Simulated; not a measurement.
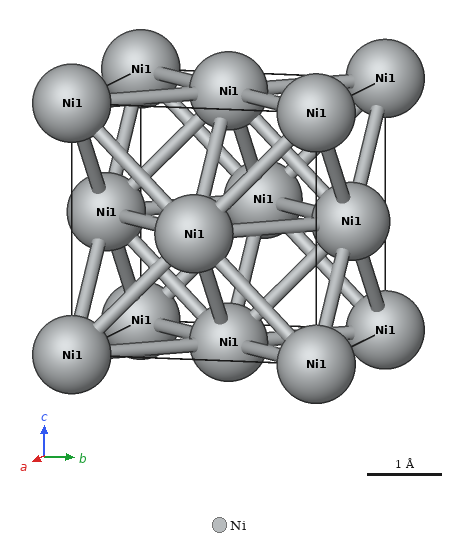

Figure 1. The structure (ball-and-stick view of the cell 4 times as large as that of the calculation, set on its symmetry axes, seen slightly off an axis; atoms are numbered from 1 in the order of the input). Near neighbours in the crystal (not all of them lie inside the picture): Ni has 12 Ni at 2.45 Å.

# Ni: one change and its effect

System: Ni (1 atom in the cell).
Method of run 1: DFT PBEsol, scalar-relativistic, plane waves, PAW, spin-polarised.

Text and figures count atoms from 1; the logs count them from 0 in places.

### Input file, run 1
```yaml
crystal:
  lattice:
    - [0.0, 1.7314997907, 1.7314997907]
    - [1.7314997907, 0.0, 1.7314997907]
    - [1.7314997907, 1.7314997907, 0.0]
  atoms:
    - { symbol: Ni, position: [0.0, 0.0, 0.0], spin: 0.73 }
basis:
  ecutwfc: 600
  ecutrho_ratio: 5
kpoints:
  mp_grid: { grid: [20, 20, 20] }
hamiltonian:
  xc: pbesol
scf:
  occupations: { method: gaussian, width: 0.05 }
output:
  forces: true
  stress: true
  eigenvalues: true
  populations: true
magnetization:
  spin_polarized: true
```

Hardware: 4 threads of an x86-64 CPU, shared host.

### Output, shortened to warnings, some set-up lines, iterations and results (run 1)
```
Basis set: ecut = 600 eV, 331 PW (Γ), exchange–correlation on 48×48×48 points (8 copies of the dense FFT grid, shifted against one another)
Symmetry: 48 space group operations
k-points: 256 of 8000
Initial density: superposition of atomic densities (chi_scale 0.1, normalization cell)
[...]
SCF iter   1: F=—  HF=-5804.403485 eV  |F-HF|=—  |Δ(HF+E_count)|=         —  Δρ=1.19e-1 (↑2.57e-2 ↓1.19e-1)  dr2=1.24e0  dr2_m=2.20e-1  M=0.880 μB ∫|m|=0.935 μB  β_m=0.30  …
SCF iter   2: F=—  HF=-5804.015193 eV  |F-HF|=—  |Δ(HF+E_count)|=   3.88e-1  Δρ=5.18e-2 (↑5.18e-2 ↓4.11e-2)  dr2=4.15e-1  dr2_m=6.44e-3  M=0.699 μB ∫|m|=0.757 μB  β_m=0.25  …
SCF iter   3: F=—  HF=-5804.242132 eV  |F-HF|=—  |Δ(HF+E_count)|=   2.27e-1  Δρ=1.86e-2 (↑1.86e-2 ↓1.18e-2)  dr2=2.63e-2  dr2_m=5.68e-3  M=0.700 μB ∫|m|=0.763 μB  β_m=0.42  …
SCF iter   4: F=—  HF=-5804.732863 eV  |F-HF|=—  |Δ(HF+E_count)|=   4.91e-1  Δρ=1.60e-2 (↑1.43e-2 ↓1.60e-2)  dr2=5.00e-2  dr2_m=9.78e-4  M=0.668 μB ∫|m|=0.736 μB  β_m=0.42  …
SCF iter   5: F=—  HF=-5804.979283 eV  |F-HF|=—  |Δ(HF+E_count)|=   2.46e-1  Δρ=8.78e-3 (↑2.49e-3 ↓8.78e-3)  dr2=6.29e-3  dr2_m=1.98e-3  M=0.634 μB ∫|m|=0.715 μB  β_m=0.50  …
SCF iter   6: F=—  HF=-5804.976148 eV  |F-HF|=—  |Δ(HF+E_count)|=   3.14e-3  Δρ=3.10e-3 (↑5.92e-4 ↓3.10e-3)  dr2=5.32e-4  dr2_m=2.70e-4  M=0.640 μB ∫|m|=0.719 μB  β_m=0.55  …
SCF iter   7: F=—  HF=-5804.976538 eV  |F-HF|=—  |Δ(HF+E_count)|=   3.90e-4  Δρ=2.06e-3 (↑5.99e-4 ↓2.06e-3)  dr2=1.63e-4  dr2_m=1.58e-4  M=0.639 μB ∫|m|=0.718 μB  β_m=0.77  …
SCF iter   8: F=—  HF=-5804.976764 eV  |F-HF|=—  |Δ(HF+E_count)|=   2.26e-4  Δρ=3.33e-4 (↑3.33e-4 ↓2.05e-4)  dr2=1.50e-6  dr2_m=6.80e-6  M=0.637 μB ∫|m|=0.716 μB  β_m=0.89  …
SCF iter   9: F=—  HF=-5804.976765 eV  |F-HF|=—  |Δ(HF+E_count)|=   6.19e-7  Δρ=3.86e-4 (↑1.24e-4 ↓3.86e-4)  dr2=1.54e-5  dr2_m=1.90e-6  M=0.637 μB ∫|m|=0.716 μB  β_m=0.89  …
SCF iter  10: F=—  HF=-5804.976770 eV  |F-HF|=—  |Δ(HF+E_count)|=   5.23e-6  Δρ=3.38e-5 (↑9.80e-6 ↓3.38e-5)  dr2=1.13e-7  dr2_m=1.52e-8  M=0.637 μB ∫|m|=0.716 μB  β_m=0.94  …
SCF iter  11: F=—  HF=-5804.976770 eV  |F-HF|=—  |Δ(HF+E_count)|=   5.04e-8  Δρ=7.49e-6 (↑3.44e-6 ↓7.49e-6)  dr2=7.18e-9  dr2_m=4.16e-10  M=0.637 μB ∫|m|=0.716 μB  β_m=0.97  …
SCF iter  12: F=-5804.976770 eV  HF=-5804.976770 eV  |F-HF|=4.52e-10  |Δ(HF+E_count)|=  1.86e-10  Δρ=1.99e-6 (↑1.14e-6 ↓1.99e-6)  dr2=5.91e-10  dr2_m=2.11e-11  M=0.637 μB …
SCF 1 converged in 12 iterations: F = -5804.976770 eV  dr2 = 5.91e-10
SCF converged after 12 iterations
Magnetization: 0.6368 μB (9.3184 up, 8.6816 down)
Absolute magnetization: 0.7172 μB (∫|ρ↑−ρ↓|, with the PAW one-centre terms)
Spin contamination: 0.0057 ħ² per cell (⟨S²⟩ above its minimum at these occupations)
Per-site moments (μB) at R_I (Å): [(0.6713873263768882, 1.0100930759923228)]
Free energy (F): -5804.976770 eV
Harris-Foulkes:  -5804.976770 eV  (|F-HF|=4.52e-10)
Internal energy: -5804.974707 eV  (E = F + TS)
E sigma→0 (E₀):  -5804.975739 eV
Entropy (-TS):   -0.002063 eV (-2.063 meV/atom)
Fermi energy:    19.096752 eV
--- Per-component energies (eV) ---
  E_band       = -268.472795
  E_kinetic    = 283.233896
  E_local      = -3357.986767  (includes V_loc(G=0)·N_el)
  E_nonlocal   = 636.021235
  E_hartree    = 1401.238293
  E_xc         = -84.911457
  E_vxc        = -109.904423  (∫ρ·V_xc dr)
  E_paw        = -1594.316729  (= ΣΔE_a)
  E_vpaw       = -522.311556  (= ΣTr[D̂ρ^β])
  E_aug_tail   = 0.000072  (compensation charges beyond the density's cutoff)
  E_ewald      = -3088.450540
  E_core_change = 0.197289  (= ΣΔE_core)
  E_smearing   = -0.002063  (= −TS)
  E_closure    = -0.000000  (closes the sum)
  Σ components = -5804.976770   (vs F -5804.976770, Δ=0.00e0)
--- Forces (eV/Å), atoms counted from 1 ---
  atom   1  Ni    -0.00000000     0.00000000     0.00000000
  max |Σ_I F_I| component: 1.48e-31 eV/Å
--- Stress (GPa, compression-positive) ---
       -0.041470      -0.000000      -0.000000
       -0.000000      -0.041470       0.000000
        0.000000      -0.000000      -0.041470
  P = ⅓ Tr σ = -0.0415 GPa (-0.415 kbar)
--- Löwdin populations: 1 site ---
  site symbol       q [e]    m [muB]
     0     Ni     17.7767     0.6647
  spilling = 0.012407 (of n_electrons = 18.000000)
```

For run 2 the input was changed thus:
```diff
-    - { symbol: Ni, position: [0.0, 0.0, 0.0], spin: 0.73 }
+    - { symbol: Ni, position: [0.0, 0.0, 0.0], spin: 0.5 }
```

Predict how the results change.

The energy is the same within 0.01 meV per atom. The SCF takes 11 iterations against 12.

### Output, shortened to warnings, some set-up lines, iterations and results (run 2)
```
Basis set: ecut = 600 eV, 331 PW (Γ), exchange–correlation on 48×48×48 points (8 copies of the dense FFT grid, shifted against one another)
Symmetry: 48 space group operations
k-points: 256 of 8000
Initial density: superposition of atomic densities (chi_scale 0.1, normalization cell)
[...]
SCF iter   1: F=—  HF=-5804.428674 eV  |F-HF|=—  |Δ(HF+E_count)|=         —  Δρ=1.49e-1 (↑2.12e-2 ↓1.49e-1)  dr2=1.23e0  dr2_m=5.92e-1  M=0.866 μB ∫|m|=0.918 μB  β_m=0.30  …
SCF iter   2: F=—  HF=-5804.019540 eV  |F-HF|=—  |Δ(HF+E_count)|=   4.09e-1  Δρ=7.34e-2 (↑7.34e-2 ↓2.12e-2)  dr2=4.13e-1  dr2_m=7.74e-2  M=0.691 μB ∫|m|=0.749 μB  β_m=0.27  …
SCF iter   3: F=—  HF=-5804.312481 eV  |F-HF|=—  |Δ(HF+E_count)|=   2.93e-1  Δρ=3.22e-2 (↑3.22e-2 ↓1.76e-2)  dr2=1.48e-2  dr2_m=5.33e-2  M=0.693 μB ∫|m|=0.755 μB  β_m=0.44  …
SCF iter   4: F=—  HF=-5804.840004 eV  |F-HF|=—  |Δ(HF+E_count)|=   5.28e-1  Δρ=1.71e-2 (↑1.71e-2 ↓9.18e-3)  dr2=4.17e-2  dr2_m=1.83e-3  M=0.658 μB ∫|m|=0.729 μB  β_m=0.36  …
SCF iter   5: F=—  HF=-5804.975828 eV  |F-HF|=—  |Δ(HF+E_count)|=   1.36e-1  Δρ=9.89e-3 (↑9.89e-3 ↓2.88e-3)  dr2=7.60e-3  dr2_m=1.56e-3  M=0.649 μB ∫|m|=0.727 μB  β_m=0.52  …
SCF iter   6: F=—  HF=-5804.975596 eV  |F-HF|=—  |Δ(HF+E_count)|=   2.32e-4  Δρ=4.20e-3 (↑3.06e-3 ↓4.20e-3)  dr2=1.22e-4  dr2_m=1.25e-3  M=0.642 μB ∫|m|=0.721 μB  β_m=0.76  …
SCF iter   7: F=—  HF=-5804.976746 eV  |F-HF|=—  |Δ(HF+E_count)|=   1.15e-3  Δρ=2.30e-3 (↑1.58e-3 ↓2.30e-3)  dr2=3.70e-5  dr2_m=3.57e-4  M=0.638 μB ∫|m|=0.718 μB  β_m=0.88  …
SCF iter   8: F=—  HF=-5804.976771 eV  |F-HF|=—  |Δ(HF+E_count)|=   2.50e-5  Δρ=3.15e-4 (↑1.97e-4 ↓3.15e-4)  dr2=9.37e-7  dr2_m=6.18e-6  M=0.637 μB ∫|m|=0.716 μB  β_m=0.94  …
SCF iter   9: F=—  HF=-5804.976770 eV  |F-HF|=—  |Δ(HF+E_count)|=   6.29e-7  Δρ=5.96e-5 (↑3.73e-5 ↓5.96e-5)  dr2=5.60e-7  dr2_m=1.44e-8  M=0.637 μB ∫|m|=0.716 μB  β_m=0.97  …
SCF iter  10: F=—  HF=-5804.976770 eV  |F-HF|=—  |Δ(HF+E_count)|=   2.61e-9  Δρ=5.07e-6 (↑5.07e-6 ↓2.32e-6)  dr2=3.18e-9  dr2_m=2.35e-10  M=0.637 μB ∫|m|=0.716 μB  β_m=0.98  …
SCF iter  11: F=-5804.976770 eV  HF=-5804.976770 eV  |F-HF|=5.34e-10  |Δ(HF+E_count)|=  2.76e-10  Δρ=1.92e-6 (↑1.43e-6 ↓1.92e-6)  dr2=6.83e-10  dr2_m=6.58e-12  M=0.637 μB …
SCF 1 converged in 11 iterations: F = -5804.976770 eV  dr2 = 6.83e-10
SCF converged after 11 iterations
Magnetization: 0.6368 μB (9.3184 up, 8.6816 down)
Absolute magnetization: 0.7172 μB (∫|ρ↑−ρ↓|, with the PAW one-centre terms)
Spin contamination: 0.0057 ħ² per cell (⟨S²⟩ above its minimum at these occupations)
Per-site moments (μB) at R_I (Å): [(0.6713896952812038, 1.0100930759923228)]
Free energy (F): -5804.976770 eV
Harris-Foulkes:  -5804.976770 eV  (|F-HF|=5.34e-10)
Internal energy: -5804.974707 eV  (E = F + TS)
E sigma→0 (E₀):  -5804.975739 eV
Entropy (-TS):   -0.002063 eV (-2.063 meV/atom)
Fermi energy:    19.096794 eV
--- Per-component energies (eV) ---
  E_band       = -268.472043
  E_kinetic    = 283.234001
  E_local      = -3357.983481  (includes V_loc(G=0)·N_el)
  E_nonlocal   = 636.020228
  E_hartree    = 1401.235664
  E_xc         = -84.911585
  E_vxc        = -109.904591  (∫ρ·V_xc dr)
  E_paw        = -1594.316354  (= ΣΔE_a)
  E_vpaw       = -522.311581  (= ΣTr[D̂ρ^β])
  E_aug_tail   = 0.000072  (compensation charges beyond the density's cutoff)
  E_ewald      = -3088.450540
  E_core_change = 0.197289  (= ΣΔE_core)
  E_smearing   = -0.002063  (= −TS)
  E_closure    = -0.000000  (closes the sum)
  Σ components = -5804.976770   (vs F -5804.976770, Δ=0.00e0)
--- Forces (eV/Å), atoms counted from 1 ---
  atom   1  Ni    -0.00000000    -0.00000000     0.00000000
  max |Σ_I F_I| component: 6.98e-32 eV/Å
--- Stress (GPa, compression-positive) ---
       -0.042019       0.000000      -0.000000
       -0.000000      -0.042019       0.000000
       -0.000000      -0.000000      -0.042019
  P = ⅓ Tr σ = -0.0420 GPa (-0.420 kbar)
--- Löwdin populations: 1 site ---
  site symbol       q [e]    m [muB]
     0     Ni     17.7767     0.6647
  spilling = 0.012407 (of n_electrons = 18.000000)
```

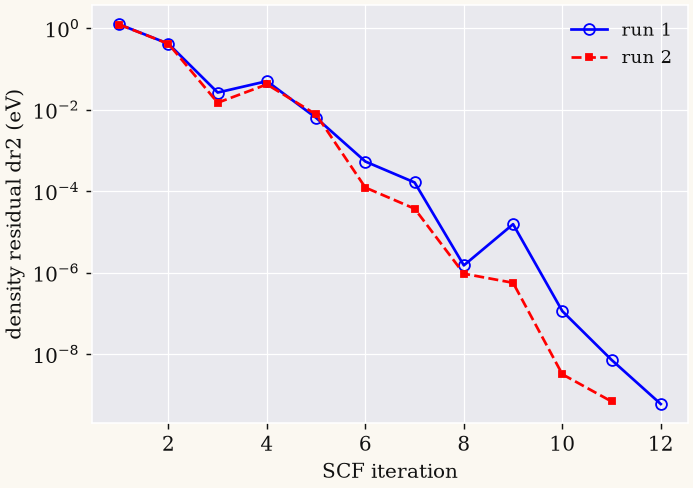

Figure 2. Convergence of the two runs: density residual dr2 against the SCF iteration. Run 1 takes 12 iterations in all, and run 2 takes 11.

### The two runs side by side

```csv
quantity,run 1,run 2
outcome,converged,converged
free energy per atom (eV),−5804.9768,−5804.9768
"energy per atom, smearing taken to zero (eV)",−5804.9757,−5804.9757
net moment of the cell (μB),0.64,0.64
absolute moment of the cell (μB),0.72,0.72
pressure (GPa),−0.04,−0.04
largest force (eV/Å),0.000,0.000
SCF iterations,12,11
irreducible k-points,256,256
plane waves at Γ,331,331
wall time (shared host),3.9 s,3.7 s
```
